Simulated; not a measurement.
The input:

```
crystal:
  lattice:
    - [0.0, 2.6982009828, 2.4008973893]
    - [2.6982009828, 0.0, 2.4008973893]
    - [2.6982009828, 2.6982009828, 0.0]
  atoms:
    - { symbol: Na, position: [0.0, 0.0, 0.0] }
    - { symbol: H, position: [0.25, 0.25, 0.25] }
kpoints:
  mp_grid: { grid: [6, 6, 6] }
  band_path:
    path:
      - [0.0, 0.0, 0.0]
      - [-0.5, -0.5, 0.0]
      - [-0.375, -0.375, 0.25]
      - [-0.375, 0.0, 0.375]
      - [0.0, 0.0, 0.5]
      - [-0.5, -0.25, 0.25]
    npoints: 1
hamiltonian:
  xc: hse06
scf:
  occupations: { method: fixed }
  n_extra_bands: 4
output:
  forces: true
  stress: true
  eigenvalues: true
```

What does the calculation give for the electronic structure?

There is a gap; over the k points computed it is 4.39 eV (indirect; the smallest direct gap is 5.38 eV). The upper group of valence states starts about 3.3 eV under the valence-band top (which lies at −2.2 eV on this axis), with a gap beneath it; it holds about 2 electrons a cell.

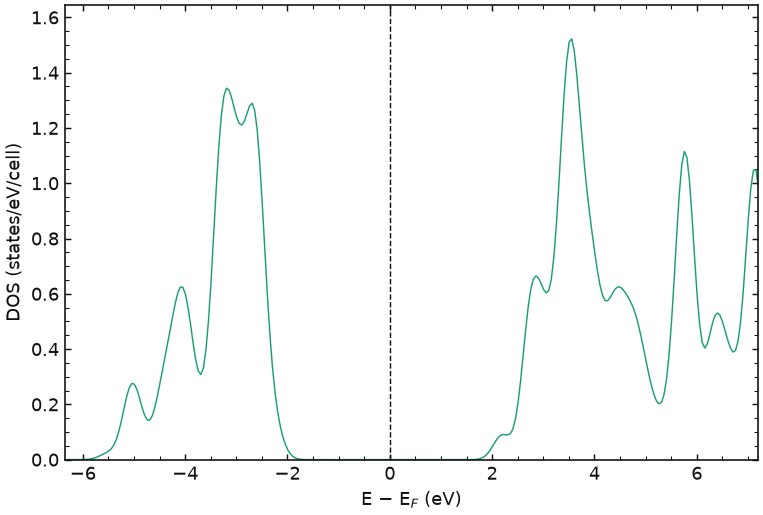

Density of states. Energies are counted from the Fermi level, put mid-gap where there is a gap. The curve is built from the levels of the k mesh with Gaussians 0.4 eV wide, which also blur the band edges.

The HSE06 single point behind this (2 atoms in its input) took 14 s on 4 threads (processor not recorded). The program was a development build.
